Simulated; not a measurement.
# B5Ru: a trial structure relaxed, part 3 of 3

Aim: relax a trial structure of B5Ru and see where it ends.

DFT PBE, scalar-relativistic, plane waves, PAW. Earlier steps stand in the parts before.

## 5. Relaxation on the finer mesh

The end of the coarse run is made exact in the group found at a tolerance of 0.06 Å and reduced to its primitive cell.

Input file input.yaml:

```yaml
crystal:
  lattice:
    - [0.0, 2.8028051014, 2.8028051014]
    - [2.8028051014, 0.0, 2.8028051014]
    - [2.8028051014, 2.8028051014, 0.0]
  atoms:
    - { symbol: B, position: [0.6274582671, 0.1176251987, 0.6274582671] }
    - { symbol: B, position: [0.6274582671, 0.6274582671, 0.6274582671] }
    - { symbol: B, position: [0.1176251987, 0.6274582671, 0.6274582671] }
    - { symbol: B, position: [0.6274582671, 0.6274582671, 0.1176251987] }
    - { symbol: B, position: [0.0, 0.0, 0.0] }
    - { symbol: Ru, position: [0.25, 0.25, 0.25] }
basis:
  ecutwfc: 420
kpoints:
  mp_grid: { grid: [12, 12, 12] }
hamiltonian:
  xc: pbe
scf:
  occupations: { method: gaussian, width: 0.1 }
output:
  forces: true
  stress: true
  eigenvalues: true
  write_density: true
  write_potential: true
  elf: true
  volumetric_format: npy
relax:
  adjacent_minimum: "off"
  f_tol: 0.01
  max_steps: 80
  cell: { stress_tol: 0.05 }
```

On the command line:

```console
> dft run input.yaml --threads 1 --pin off --max-ram 2560MiB --backend cpu --events-out ev --progress --plain --runs-dir out
```

The log of the run:

```text
Warning: RAYON_NUM_THREADS=1 ignored (pool sized by the plan → 1); use --threads N
[... 9 set-up lines as earlier in the session ...]
Crystal: 6 atoms, lattice volume = 44.036 Å³
Basis set: ecut = 420 eV, 869 PW (Γ), exchange–correlation on 54×54×54 points (8 copies of the dense FFT grid, shifted against one another)
Bands: 22, of which v1, the nominal top of the filled ones, is band 16 counted from 1 (15 counted from 0)
[... 1 set-up line as earlier in the session ...]
Space group: F-43m (ITA 216), of the structure as read, at distance tolerance 3.5e-5 Å
k-points: 72 of 1728 (time reversal used)
[... 8 set-up lines as earlier in the session ...]
SCF iter   1: F=—  HF=-6653.076284 eV  |F-HF|=—  |Δ(HF+E_count)|=         —  Δρ=5.11e-2  dr2=1.87e0  ethr=1.77e-3  ⟨swp⟩=5.2  Hψ=6840  notcnv=0
preconditioner: auto → Kerker (q_TF=auto, 2.573 Å⁻¹)  [metal: Δε(μ)=0.015 eV  Ē_g=9.850 eV  σ=0.100 eV  W_gap=0.09  n_scr=14 (ndim 8)  ℏωp=26.8 eV  f_vac=0.000  D(μ)=2.48/eV (n_scr^D=26)]
SCF iter   2: F=—  HF=-6652.856988 eV  |F-HF|=—  |Δ(HF+E_count)|=   2.19e-1  Δρ=1.93e-2  dr2=2.96e-1  ethr=1.77e-3  ⟨swp⟩=2.0  Hψ=2457  notcnv=0  defer=105
SCF iter   3: F=—  HF=-6652.814400 eV  |F-HF|=—  |Δ(HF+E_count)|=   4.26e-2  Δρ=3.40e-3  dr2=5.35e-3  ethr=9.55e-4  ⟨swp⟩=2.0  Hψ=1924  notcnv=0  defer=114
SCF iter   4: F=—  HF=-6652.813082 eV  |F-HF|=—  |Δ(HF+E_count)|=   1.32e-3  Δρ=4.72e-4  dr2=1.38e-4  ethr=1.73e-5  ⟨swp⟩=2.6  Hψ=2637  notcnv=0  defer=116
SCF iter   5: F=—  HF=-6652.813062 eV  |F-HF|=—  |Δ(HF+E_count)|=   2.05e-5  Δρ=8.45e-5  dr2=1.56e-6  ethr=4.46e-7  ⟨swp⟩=2.5  Hψ=2572  notcnv=0  defer=116
SCF iter   6: F=—  HF=-6652.813073 eV  |F-HF|=—  |Δ(HF+E_count)|=   1.15e-5  Δρ=1.05e-5  dr2=3.55e-8  ethr=3.23e-10  ⟨swp⟩=11.5  Hψ=10434  notcnv=0
SCF iter   7: F=-6652.813073 eV  HF=-6652.813073 eV  |F-HF|=1.06e-9  |Δ(HF+E_count)|=   2.20e-9  Δρ=1.96e-6  dr2=1.53e-9  ethr=1.14e-10  ⟨swp⟩=4.5  Hψ=7883  notcnv=0
SCF 1 converged in 7 iterations: F = -6652.813073 eV  dr2 = 1.53e-9
relax step   1: F+E_penalty+E_count = -6652.81307300 eV  Δ(F+E_penalty+E_count) = +0.000e0 eV  max|allowed force component| = 1.792e-2 eV/Å  Δτ_max = 0.0000 Å  P = -0.374 GPa  Ω = 44.036 Å³  (7 SCF iters, dr2 threshold 1.00e-7 eV, accepted)
Crystal: 6 atoms, lattice volume = 43.996 Å³
[... 2 set-up lines as earlier in the session ...]
iter 1 solved again at ethr=2.26e-7 eV; its pass at ethr=3.10e-3 eV (dr2=6.99e-5 eV) is discarded
SCF iter   1: F=—  HF=-6652.813241 eV  |F-HF|=—  |Δ(HF+E_count)|=         —  Δρ=2.75e-4  dr2=6.69e-5  ethr=2.26e-7  ⟨swp⟩=2.0  Hψ=7212  notcnv=0
preconditioner: auto → Kerker (q_TF=auto, 2.574 Å⁻¹)  [metal: Δε(μ)=0.033 eV  Ē_g=9.816 eV  σ=0.100 eV  W_gap=0.18  n_scr=14 (ndim 8)  ℏωp=26.8 eV  f_vac=0.000  D(μ)=2.48/eV (n_scr^D=26)]
SCF iter   2: F=—  HF=-6652.813247 eV  |F-HF|=—  |Δ(HF+E_count)|=   5.39e-6  Δρ=1.37e-4  dr2=1.79e-5  ethr=2.16e-7  ⟨swp⟩=1.0  Hψ=1584  notcnv=0
iter 3 did not close the SCF: its close was put off for the readings that it lacked (scf_convergence_deferred on its scf_iter line)
SCF iter   3: F=-6652.813243 eV  HF=-6652.813243 eV  |F-HF|=2.47e-7  |Δ(HF+E_count)|=   3.79e-6  Δρ=1.96e-5  dr2=3.14e-7  ethr=5.78e-8  ⟨swp⟩=2.0  Hψ=2128  notcnv=0
iter 4 did not close the SCF: its close was put off for the readings that it lacked (scf_convergence_deferred on its scf_iter line)
SCF iter   4: F=-6652.813243 eV  HF=-6652.813243 eV  |F-HF|=1.84e-9  |Δ(HF+E_count)|=   1.01e-7  Δρ=3.25e-6  dr2=3.89e-9  ethr=1.01e-9  ⟨swp⟩=2.1  Hψ=2328  notcnv=0
iter 5 did not close the SCF: its close was put off for the readings that it lacked (scf_convergence_deferred on its scf_iter line)
SCF iter   5: F=-6652.813243 eV  HF=-6652.813243 eV  |F-HF|=1.82e-11  |Δ(HF+E_count)|=  3.47e-10  Δρ=4.20e-7  dr2=5.30e-11  ethr=1.25e-11  ⟨swp⟩=2.5  Hψ=2573  notcnv=0
SCF iter   6: F=-6652.813243 eV  HF=-6652.813243 eV  |F-HF|=1.82e-12  |Δ(HF+E_count)|=  7.28e-12  Δρ=6.58e-8  dr2=1.23e-12  ethr=1.00e-12  ⟨swp⟩=4.0  Hψ=6579  notcnv=0
SCF 2 converged in 6 iterations: F = -6652.813243 eV  dr2 = 1.23e-12
relax step   2: F+E_penalty+E_count = -6652.81324271 eV  Δ(F+E_penalty+E_count) = -1.697e-4 eV  max|allowed force component| = 1.564e-2 eV/Å  Δτ_max = 0.0004 Å  P = -0.112 GPa  Ω = 43.996 Å³  energy of the carried Pulay correction = +6.230e-5 eV  (6 SCF iters, dr2 threshold 3.51e-7 eV, accepted)
Crystal: 6 atoms, lattice volume = 43.966 Å³
iter 1 solved again at ethr=3.66e-7 eV; its pass at ethr=3.10e-3 eV (dr2=1.14e-4 eV) is discarded
SCF iter   1: F=—  HF=-6652.813427 eV  |F-HF|=—  |Δ(HF+E_count)|=         —  Δρ=3.68e-4  dr2=1.12e-4  ethr=3.66e-7  ⟨swp⟩=1.0  Hψ=7136  notcnv=0
preconditioner: auto → Kerker (q_TF=auto, 2.574 Å⁻¹)  [metal: Δε(μ)=0.032 eV  Ē_g=9.821 eV  σ=0.100 eV  W_gap=0.18  n_scr=14 (ndim 8)  ℏωp=26.9 eV  f_vac=0.000  D(μ)=2.49/eV (n_scr^D=26)]
SCF iter   2: F=—  HF=-6652.813403 eV  |F-HF|=—  |Δ(HF+E_count)|=   2.40e-5  Δρ=2.18e-4  dr2=4.11e-5  ethr=3.63e-7  ⟨swp⟩=1.0  Hψ=1584  notcnv=0
SCF iter   3: F=—  HF=-6652.813402 eV  |F-HF|=—  |Δ(HF+E_count)|=   1.23e-6  Δρ=1.93e-5  dr2=1.23e-7  ethr=1.33e-7  ⟨swp⟩=2.0  Hψ=2313  notcnv=0
SCF iter   4: F=—  HF=-6652.813403 eV  |F-HF|=—  |Δ(HF+E_count)|=   1.17e-6  Δρ=5.82e-6  dr2=1.91e-8  ethr=3.98e-10  ⟨swp⟩=2.0  Hψ=2717  notcnv=0
iter 5 did not close the SCF: its close was put off for the readings that it lacked (scf_convergence_deferred on its scf_iter line)
SCF iter   5: F=-6652.813403 eV  HF=-6652.813403 eV  |F-HF|=1.41e-9  |Δ(HF+E_count)|=   2.08e-9  Δρ=2.14e-6  dr2=1.84e-9  ethr=6.17e-11  ⟨swp⟩=2.3  Hψ=1943  notcnv=0
SCF iter   6: F=-6652.813403 eV  HF=-6652.813403 eV  |F-HF|=5.46e-12  |Δ(HF+E_count)|=  3.15e-10  Δρ=3.12e-7  dr2=2.17e-11  ethr=5.92e-12  ⟨swp⟩=4.0  Hψ=7323  notcnv=0
SCF 3 converged in 6 iterations: F = -6652.813403 eV  dr2 = 2.17e-11
relax step   3: F+E_penalty+E_count = -6652.81340274 eV  Δ(F+E_penalty+E_count) = -1.600e-4 eV  max|allowed force component| = 6.683e-3 eV/Å  Δτ_max = 0.0014 Å  P = +0.075 GPa  Ω = 43.966 Å³  energy of the carried Pulay correction = +1.076e-4 eV  (6 SCF iters, accepted)
Crystal: 6 atoms, lattice volume = 43.977 Å³
iter 1 solved again at ethr=1.68e-7 eV; its pass at ethr=3.10e-3 eV (dr2=5.21e-5 eV) is discarded
SCF iter   1: F=—  HF=-6652.813418 eV  |F-HF|=—  |Δ(HF+E_count)|=         —  Δρ=2.67e-4  dr2=5.20e-5  ethr=1.68e-7  ⟨swp⟩=1.1  Hψ=7154  notcnv=0
preconditioner: auto → Kerker (q_TF=auto, 2.574 Å⁻¹)  [metal: Δε(μ)=0.031 eV  Ē_g=9.819 eV  σ=0.100 eV  W_gap=0.17  n_scr=14 (ndim 8)  ℏωp=26.9 eV  f_vac=0.000  D(μ)=2.50/eV (n_scr^D=26)]
SCF iter   2: F=—  HF=-6652.813420 eV  |F-HF|=—  |Δ(HF+E_count)|=   2.58e-6  Δρ=1.46e-4  dr2=1.63e-5  ethr=1.68e-7  ⟨swp⟩=1.0  Hψ=1584  notcnv=0
SCF iter   3: F=—  HF=-6652.813415 eV  |F-HF|=—  |Δ(HF+E_count)|=   5.73e-6  Δρ=1.57e-5  dr2=1.78e-7  ethr=5.25e-8  ⟨swp⟩=2.0  Hψ=2325  notcnv=0
SCF iter   4: F=—  HF=-6652.813413 eV  |F-HF|=—  |Δ(HF+E_count)|=   1.68e-6  Δρ=3.14e-6  dr2=2.06e-9  ethr=5.75e-10  ⟨swp⟩=2.0  Hψ=2365  notcnv=0
iter 5 did not close the SCF: its close was put off for the readings that it lacked (scf_convergence_deferred on its scf_iter line)
SCF iter   5: F=-6652.813413 eV  HF=-6652.813413 eV  |F-HF|=1.67e-10  |Δ(HF+E_count)|=  4.09e-11  Δρ=6.58e-7  dr2=2.07e-10  ethr=6.66e-12  ⟨swp⟩=2.4  Hψ=2693  notcnv=0
SCF iter   6: F=-6652.813413 eV  HF=-6652.813413 eV  |F-HF|=1.82e-12  |Δ(HF+E_count)|=  2.36e-11  Δρ=8.88e-8  dr2=2.58e-12  ethr=1.00e-12  ⟨swp⟩=4.2  Hψ=6732  notcnv=0
SCF 4 converged in 6 iterations: F = -6652.813413 eV  dr2 = 2.58e-12
relax step   4: F+E_penalty+E_count = -6652.81341306 eV  Δ(F+E_penalty+E_count) = -1.033e-5 eV  max|allowed force component| = 6.294e-5 eV/Å  Δτ_max = 0.0010 Å  P = +0.001 GPa  Ω = 43.977 Å³  energy of the carried Pulay correction = +9.117e-5 eV  (6 SCF iters, accepted)
[... 1 set-up line as earlier in the session ...]
iter 1 solved again at ethr=4.27e-8 eV; its pass at ethr=3.10e-3 eV (dr2=1.33e-5 eV) is discarded
SCF iter   1: F=—  HF=-6652.813303 eV  |F-HF|=—  |Δ(HF+E_count)|=         —  Δρ=4.45e-6  dr2=1.15e-9  ethr=4.27e-8  ⟨swp⟩=3.0  Hψ=11032  notcnv=0
eigensolver tolerance schedule: the retry pair's looser diagonalisation over-reported the residual by 11543.53 of it (diagonalisation noise at 0.19 of the residual, at the tolerance the schedule requests for it); recorded, not acted on — ethr = c·dr2/N_el stays at c = 1.0e-1
preconditioner: auto → Kerker (q_TF=auto, 2.574 Å⁻¹)  [metal: Δε(μ)=0.031 eV  Ē_g=9.818 eV  σ=0.100 eV  W_gap=0.18  n_scr=14 (ndim 8)  ℏωp=26.9 eV  f_vac=0.000  D(μ)=2.50/eV (n_scr^D=26)]
SCF iter   2: F=—  HF=-6652.813318 eV  |F-HF|=—  |Δ(HF+E_count)|=   1.45e-5  Δρ=2.29e-6  dr2=2.70e-10  ethr=3.70e-12  ⟨swp⟩=2.9  Hψ=3142  notcnv=0
iter 3 did not close the SCF: its close was put off for the readings that it lacked (scf_convergence_deferred on its scf_iter line)
SCF iter   3: F=-6652.813318 eV  HF=-6652.813318 eV  |F-HF|=4.55e-12  |Δ(HF+E_count)|=  8.81e-10  Δρ=3.15e-7  dr2=2.18e-11  ethr=1.00e-12  ⟨swp⟩=2.3  Hψ=2699  notcnv=0
iter 4 did not close the SCF: its close was put off for the readings that it lacked (scf_convergence_deferred on its scf_iter line)
SCF iter   4: F=-6652.813318 eV  HF=-6652.813318 eV  |F-HF|=0.00e0  |Δ(HF+E_count)|=  8.19e-12  Δρ=6.26e-8  dr2=1.65e-12  ethr=1.00e-12  ⟨swp⟩=1.0  Hψ=1584  notcnv=0
iter 5 did not close the SCF: its close was put off for the readings that it lacked (scf_convergence_deferred on its scf_iter line)
SCF iter   5: F=-6652.813318 eV  HF=-6652.813318 eV  |F-HF|=1.82e-12  |Δ(HF+E_count)|=    0.00e0  Δρ=9.08e-9  dr2=3.92e-14  ethr=1.00e-12  ⟨swp⟩=1.0  Hψ=1584  notcnv=0
iter 6 did not close the SCF: its close was put off for the readings that it lacked (scf_convergence_deferred on its scf_iter line)
SCF iter   6: F=-6652.813318 eV  HF=-6652.813318 eV  |F-HF|=2.73e-12  |Δ(HF+E_count)|=  9.09e-13  Δρ=3.36e-9  dr2=2.67e-15  ethr=1.00e-12  ⟨swp⟩=1.0  Hψ=1584  notcnv=0
SCF iter   7: F=-6652.813318 eV  HF=-6652.813318 eV  |F-HF|=0.00e0  |Δ(HF+E_count)|=  9.09e-13  Δρ=5.22e-10  dr2=9.34e-17  ethr=1.00e-12  ⟨swp⟩=2.0  Hψ=4536  notcnv=0
SCF 5 converged in 7 iterations: F = -6652.813318 eV  dr2 = 9.34e-17
relax step   5: F+E_penalty+E_count = -6652.81331757 eV  Δ(F+E_penalty+E_count) = +9.550e-5 eV  max|allowed force component| = 4.363e-5 eV/Å  Δτ_max = 0.0000 Å  P = +0.000 GPa  Ω = 43.977 Å³  stress off target by 2.91e-4 GPa  SCF on the basis re-selected at this cell (its energy is not comparable with the rows above)  (7 SCF iters)
basis re-selected at this cell: Δ(F+E_penalty+E_count) = +9.550e-5 eV, ΔP = -0.001 GPa vs the last step (what re-selecting the basis moved, of the pressure what is left beyond the Pulay correction that the steps carried, after the strain that the cell walked since its last selection, with what the two solves' SCF thresholds leave and, on support functions, any second-order correction that the steps lacked; it is no measure of the basis error at this ecutwfc). This SCF's stress stands 2.91e-4 GPa from its target on what of the cell is left free (relax.cell.stress_tol is 5.00e-2 GPa) and its largest allowed force component is 4.36e-5 eV/Å (relax.f_tol is 1.00e-2 eV/Å): within both
SCF converged after 7 iterations
Free energy (F): -6652.813318 eV
Harris-Foulkes:  -6652.813318 eV  (|F-HF|=0.00e0)
Internal energy: -6652.800814 eV  (E = F + TS)
E sigma→0 (E₀):  -6652.807066 eV
Entropy (-TS):   -0.012504 eV (-2.084 meV/atom)
Fermi energy:    17.983462 eV
--- Per-component energies (eV) ---
  E_band       = -30.066077
  E_kinetic    = 753.359172
  E_local      = -1798.087517  (includes V_loc(G=0)·N_el)
  E_nonlocal   = 401.090357
  E_hartree    = 639.629177
  E_xc         = -351.998013
  E_vxc        = -431.430481  (∫ρ·V_xc dr)
  E_paw        = -3852.953568  (= ΣΔE_a)
  E_vpaw       = -234.255792  (= ΣTr[D̂ρ^β])
  E_aug_tail   = -0.000169  (compensation charges beyond the density's cutoff)
  E_ewald      = -2443.840252
  E_smearing   = -0.012504  (= −TS)
  E_closure    = 0.000000  (closes the sum)
  Σ components = -6652.813318   (vs F -6652.813318, Δ=0.00e0)
--- Forces (eV/Å), atoms counted from 1 ---
  atom   1  B     -0.00004363     0.00004363    -0.00004363
  atom   2  B      0.00004363     0.00004363     0.00004363
  atom   3  B      0.00004363    -0.00004363    -0.00004363
  atom   4  B     -0.00004363    -0.00004363     0.00004363
  atom   5  B      0.00000000    -0.00000000     0.00000000
  atom   6  Ru     0.00000000    -0.00000000     0.00000000
  max |Σ_I F_I| component: 3.00e-16 eV/Å
--- Stress (GPa, compression-positive) ---
        0.000291      -0.000000       0.000000
       -0.000000       0.000291      -0.000000
       -0.000000       0.000000       0.000291
  P = ⅓ Tr σ = 0.0003 GPa (0.003 kbar)
--- Band table (eV; the first three rows and the last of 72) ---
  k-point 0: bands = ["-56.5752", "-26.6569", "-26.6569", "-26.6569", "0.4285", "8.2524", "8.9775", "8.9775", "8.9775", "10.8972", "10.8972", "13.4984", "13.4984", "13.4984", "13.9863", "18.8517", "18.8517", "18.8517", "19.7605", "19.7605", "19.7605", "21.0625"]
  k-point 1: bands = ["-56.5751", "-26.6585", "-26.6572", "-26.6572", "0.5153", "7.9474", "8.9330", "8.9998", "8.9998", "10.8178", "10.8178", "13.5017", "13.6710", "13.6710", "14.4012", "18.2812", "18.4750", "18.4750", "19.8965", "19.8965", "20.3459", "21.3099"]
  k-point 2: bands = ["-56.5750", "-26.6627", "-26.6580", "-26.6580", "0.7727", "7.2058", "8.8090", "9.0357", "9.0357", "10.7048", "10.7048", "13.7454", "14.0319", "14.0319", "14.9354", "17.8618", "17.8618", "18.0131", "20.0202", "20.0202", "20.9296", "21.8961"]
  k-point 71: bands = ["-56.5741", "-26.6730", "-26.6729", "-26.6666", "3.7977", "4.5697", "5.9134", "7.0036", "10.7690", "11.6633", "12.0380", "12.5848", "13.7633", "14.0179", "16.0956", "18.6932", "18.9722", "19.2434", "20.1485", "21.4936", "22.1828", "23.3549"]
--- Relaxed structure (4 steps of the walk, 4 accepted, 1 SCFs on fresh bases) ---
  F+E_penalty+E_count = -6652.81331757 eV   max|allowed force component| = 4.363e-5 eV/Å   (the final SCF, on the basis selected at the relaxed cell)
  cell:  # Å, volume = 43.9768 Å³
    - [-6.975625727508932e-34, 2.801546234663265, 2.801546234663265]
    - [2.801546234663265, -9.480883083764995e-35, 2.801546234663265]
    - [2.801546234663265, 2.801546234663265, 5.723664344717333e-34]
  atoms:
    - { symbol: B, position: [0.6277539849038363, 0.11673804528849108, 0.6277539849038363] }
    - { symbol: B, position: [0.6277539849038363, 0.6277539849038363, 0.6277539849038363] }
    - { symbol: B, position: [0.11673804528849108, 0.6277539849038363, 0.6277539849038363] }
    - { symbol: B, position: [0.6277539849038363, 0.6277539849038363, 0.11673804528849108] }
    - { symbol: B, position: [7.253016174384158e-21, 8.058906860434892e-22, 8.058906860445439e-22] }
    - { symbol: Ru, position: [0.25, 0.25, 0.25] }
```

It took 50 s on 1 thread of Intel Xeon at 2.70GHz, shared host; peak memory 0.41 GiB.

Step by step:

| step | E - E(step 1) (eV/cell) | largest force component (eV/Å) | pressure (GPa) | volume (Å³) |
| --- | --- | --- | --- | --- |
| 1 | 0.0000 | 0.0179 | -0.37 | 44.04 |
| 2 | -0.0002 | 0.0156 | -0.11 | 44.00 |
| 3 | -0.0003 | 0.0067 | 0.07 | 43.97 |
| 4 | -0.0003 | 0.0001 | 0.00 | 43.98 |
| 5 | -0.0002 | 0.0000 | 0.00 | 43.98 |

Step 1 is the start. Step 5 repeats the geometry before it on a plane-wave basis chosen anew for that cell, so its energy need not be comparable with the rows above.

Lengths and angles in the start's conventional setting:

|  | before | after | change |
| --- | --- | --- | --- |
| a (Å) | 5.606 | 5.603 | 0.0 % |
| b (Å) | 5.606 | 5.603 | 0.0 % |
| c (Å) | 5.606 | 5.603 | 0.0 % |
| volume (Å³/atom) | 7.34 | 7.33 | -0.1 % |
| shortest distance (Å) | 1.943 | 1.937 | -0.3 % |
| space group (0.01 Å) | F-43m | F-43m | same |

The run keeps the 24 symmetry operations of the start, so it could not have lowered the symmetry.

The maps below are laid out on this run's own conventional cell (a, b, c = 5.603, 5.603, 5.603 Å).

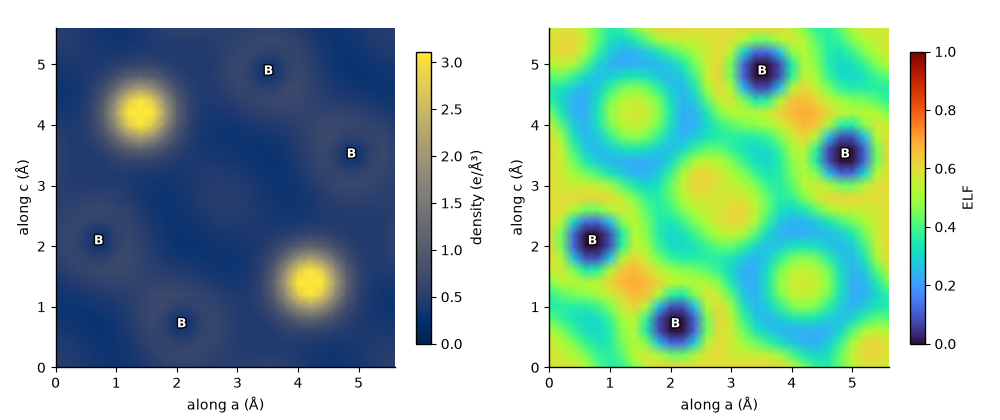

Density (left) and ELF (right) in a lattice plane of the grid's cell (edges 5.60 and 5.60 Å, at 0.128 of the third edge), which holds B. Only atoms in the plane are labelled; the density scale stops at 3.11 e/Å³. Both are smooth fields of the valence electrons: close to the nuclei they are not physical.

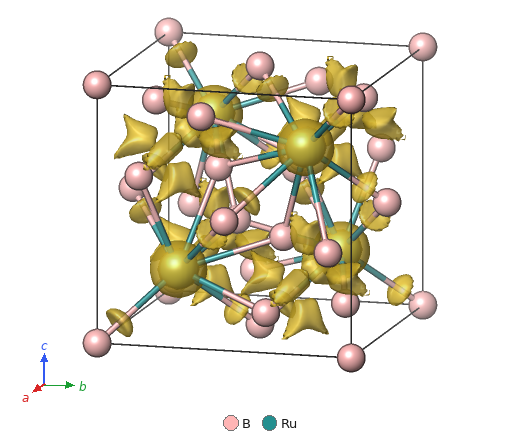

Surface of ELF = 0.65, drawn in one cell.

Maxima of ELF outside the ion cores: 0.71 in the shell around B, 0.7 Å from B; 0.71 on the B–B line, 1.0 Å from B.

## 6. Variant: mp_grid.shift [0.5, 0.5, 0.5], xc r2scan

Input file input.yaml:

```yaml
crystal:
  lattice:
    - [0.0, 2.8015462347, 2.8015462347]
    - [2.8015462347, 0.0, 2.8015462347]
    - [2.8015462347, 2.8015462347, 0.0]
  atoms:
    - { symbol: B, position: [0.6277539849, 0.1167380453, 0.6277539849] }
    - { symbol: B, position: [0.6277539849, 0.6277539849, 0.6277539849] }
    - { symbol: B, position: [0.1167380453, 0.6277539849, 0.6277539849] }
    - { symbol: B, position: [0.6277539849, 0.6277539849, 0.1167380453] }
    - { symbol: B, position: [0.0, 0.0, 0.0] }
    - { symbol: Ru, position: [0.25, 0.25, 0.25] }
basis:
  ecutwfc: 420
kpoints:
  mp_grid: { grid: [12, 12, 12], shift: [0.5, 0.5, 0.5] }
hamiltonian:
  xc: r2scan
scf:
  occupations: { method: gaussian, width: 0.1 }
output:
  forces: true
  eigenvalues: true
  stress: true
```

On the command line:

```console
> dft run input.yaml --threads 1 --pin off --max-ram 2560MiB --backend cpu --events-out ev --progress --plain --runs-dir out
```

The log of the run, cut to the lines that bear on the results:

```text
Warning: basis.ecutwfc = 420 eV is below the records' recommended 500 eV, and the density's cutoff is lower with it unless basis.ecutrho_ratio is high enough to keep the records' density cutoff: compare with a run at a higher cutoff
Warning: crystal.symmetry: narrowed to the stabiliser of the k-point mesh — unitary ops 24 → 6; excluded 18 operations that carry a point of the 12×12×12 mesh (shift [0.5, 0.5, 0.5]) off the mesh (the run samples exactly the mesh kpoints.mp_grid names, as under crystal.symmetry.detect: [...]
Warning: RAYON_NUM_THREADS=1 ignored (pool sized by the plan → 1); use --threads N
[...]
[... 1 set-up line as earlier in the session ...]
[...]
E sigma→0 (E₀):  -6667.576484 eV
Entropy (-TS):   -0.010485 eV (-1.748 meV/atom)
Fermi energy:    18.091417 eV
[...]
--- Forces (eV/Å), atoms counted from 1 ---
  atom   1  B      0.02675436    -0.02299875     0.02675436
  atom   2  B     -0.02938292    -0.02938292    -0.02938292
  atom   3  B     -0.02299875     0.02675436     0.02675436
  atom   4  B      0.02675436     0.02675436    -0.02299875
  atom   5  B     -0.00205910    -0.00205910    -0.00205910
  atom   6  Ru     0.00092864     0.00092864     0.00092864
[...]
--- Stress (GPa, compression-positive) ---
       -3.675420       0.013444       0.013444
        0.013444      -3.675420       0.013444
        0.013444       0.013444      -3.675420
  P = ⅓ Tr σ = -3.6754 GPa (-36.754 kbar)
--- Band table (eV; the first three rows and the last of 182) ---
[... band rows left out ...]
[...]
```

Run time: 34 s. Hardware: 1 thread of Intel Xeon at 2.70GHz, shared host; peak memory 0.55 GiB.

| run | ending | energy change | pressure (GPa) | gap (eV) | force (eV/Å) | cycles | time |
| --- | --- | --- | --- | --- | --- | --- | --- |
| step 5 | converged | - | 0.0 | 0.00 | 0.00 | - | 50 s |
| variant | converged | not comparable | -3.7 | 0.00 | 0.05 | 7 | 34 s |

A change of functional puts the total energy on another scale; the pressure goes from 0.0 to -3.7 GPa and the largest force goes from 0.00 to 0.05 eV/Å. The k-point mesh changed too. The cutoff is under what these potentials recommend, as the log warns, so basis error is mixed in.

## 7. Results

What follows sums up all 3 parts. Changes of volume or cell count from the first structure of part 1.

```
                              quantity                                                                      value
symmetry at the end (tolerance 0.05 Å)                                                space group F-43m (No. 216)
                     conventional cell  a = 5.603 Å, b = 5.603 Å, c = 5.603 Å, α = 90.00°, β = 90.00°, γ = 90.00°
                                volume                                                               7.33 Å³/atom
              energy over the elements                                                              +0.91 eV/atom
                       gap on the mesh                                                               none (metal)
```

In words: The space group F-43m (No. 216) is kept, and the volume per atom shrinks by 12.1 % from the first guess. The formation energy is positive, so the separate elements lie lower. No finished test with a distortion of lower symmetry is shown, so the end may be a saddle point. Other magnetic orders were not searched.
